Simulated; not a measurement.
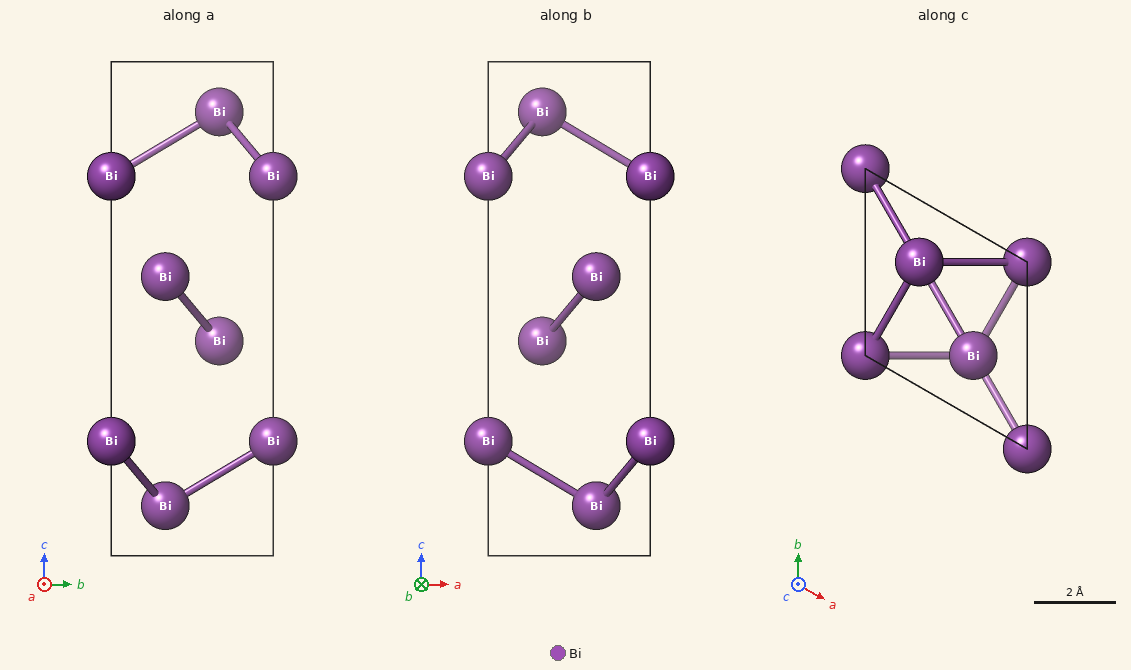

Crystal structure, ball-and-stick style, seen along the a axis, along the b axis and along the c axis. Lines trace the edges of the conventional unit cell.

Treated as bonds: Bi–Bi up to 3.50 Å (cut-off distances).

The composition is Bi.

> Which known structure type is this?

Α-arsenic (A7) type.

> What is Bi bonded to?

Each Bi has three Bi in a trigonal pyramidal arrangement at about 3.1 Å.

> How is the structure connected?

The contacts within bonding distance build Bi layers parallel to (001).

The cell started as a structure type known for this element. It was relaxed at fixed volume with the program, DFT PBE, spin-orbit coupling, plane waves, PAW.

Run time: a run of the PBE fixed-volume relaxation with spin-orbit coupling behind this (2 atoms in its input) took 2.6 min of wall time on 4 threads (processor not recorded). The program was a development build.
